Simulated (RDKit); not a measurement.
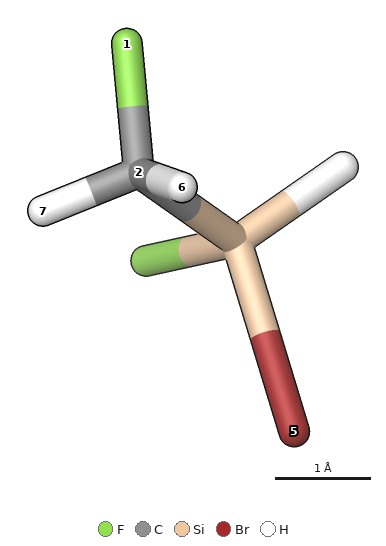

Fig. 1: The input geometry (stick view, seen at a tilt; atoms are numbered from 1 in the order of the input).

## CH3BrF2Si: geometry relaxation

The run: geometry relaxation of CH3BrF2Si. Method and program: MMFF94 (RDKit 2026.09.1).

The geometry comes from this level: GFN2-xTB.

### Input file (job.py)
```python
# MMFF94 minimise with RDKit
import json
import numpy as np
from rdkit import Chem
from rdkit.Chem import AllChem
from rdkit.Chem import rdDetermineBonds

molecule = Chem.MolFromXYZFile("mol.xyz")
rdDetermineBonds.DetermineBonds(molecule, charge=0)
print("perceived SMILES:", Chem.MolToSmiles(Chem.RemoveHs(molecule)))
symbols = [a.GetSymbol() for a in molecule.GetAtoms()]
start = molecule.GetConformer().GetPositions().copy()

props = AllChem.MMFFGetMoleculeProperties(molecule, mmffVariant="MMFF94")
ff = AllChem.MMFFGetMoleculeForceField(molecule, props)
e0 = ff.CalcEnergy()
print(f"start   E = {e0:.5f} kcal/mol")
path, flag, n = [], 1, 0
while flag and n < 2000:
    flag = ff.Minimize(maxIts=50, forceTol=0.0001)
    n += 50
    path.append((n, ff.CalcEnergy(), molecule.GetConformer().GetPositions().tolist()))
    print(f"{n:5d}   E = {path[-1][1]:.5f} kcal/mol")
print("converged" if flag == 0 else "iteration limit reached")
final = molecule.GetConformer().GetPositions()
for a, p in zip(symbols, final):
    print(f"{a:<2} {p[0]:11.5f} {p[1]:11.5f} {p[2]:11.5f}")
print(f"energy gained {e0 - path[-1][1]:.4f} kcal/mol")
json.dump(dict(symbols=symbols, start=start.tolist(), start_energy=e0, energy=path[-1][1], final=final.tolist(), path=path, success=flag == 0), open("results.json", "w"))
```

### File mol.xyz
```
8

F      1.167170    -0.691230     1.485730
C      0.706400     0.309270     0.659360
Si    -0.633660    -0.369800    -0.512210
F      0.089710    -1.086310    -1.745570
Br    -1.681430     1.356550    -1.373620
H      0.334160     1.104820     1.311260
H      1.575510     0.690930     0.113090
H     -1.557860    -1.314240     0.061960
```

Hardware: 1 thread of Arm Neoverse V2, 24 GiB of memory available, shared host.

Launched with:
```bash
python job.py
```

### Output
```
perceived SMILES: FC[Si@H](F)Br
start   E = 23.89966 kcal/mol
   50   E = 21.96014 kcal/mol
converged
F      1.24975    -0.73429     1.34804
C      0.69141     0.29432     0.64617
Si    -0.58377    -0.34508    -0.51680
F      0.11258    -1.20128    -1.68225
Br    -1.63095     1.37456    -1.45897
H      0.26492     0.98707     1.37722
H      1.50125     0.81055     0.12296
H     -1.60518    -1.18586     0.16363
energy gained 1.9395 kcal/mol
```

### Key numbers

```json
{"quantity": "outcome", "value": "converged"}
{"quantity": "total energy", "value": "0.034996 hartree"}
{"quantity": "peak memory", "value": "0.075 GiB"}
```

The RDKit run behind this (8 atoms in its input) took 0.16 s (wall time) on one thread of Arm Neoverse V2. The machine was shared with other jobs, which can slow a run.
